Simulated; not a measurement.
# 1T-ZnF₂ bilayer: how its atoms lie

1T-ZnF₂ bilayer; a = 3.161 Å in the plane. The picture shows the structure after relaxing cell and atoms with PBE with D3(BJ) dispersion.

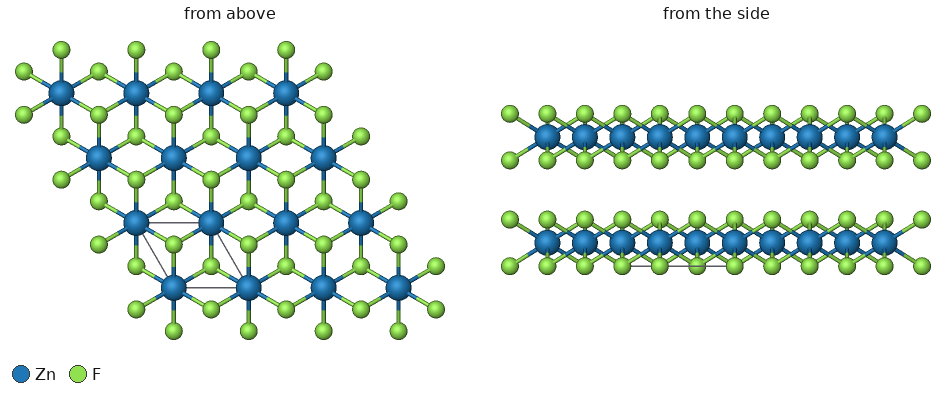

Two layers lie on one another. The gap between them, from the highest nuclei of one to the lowest of the next, measures 2.50 Å, and no bonds cross it. The closest atoms on its two sides are 3.09 Å apart. Each Zn has six F neighbours, 2.07 Å away, at the corners of a distorted octahedron. Seen from above, the upper and lower neighbours of Zn show at different places, turned by about 60°, which tells the octahedron from a prism.

Measured cost: 2.3 min on 4 threads of Arm Neoverse V1, shared host (cell relaxation, PBE-D3(BJ), ZnF2, 6 atoms, k-mesh 18×18×1, cutoff 420 eV).
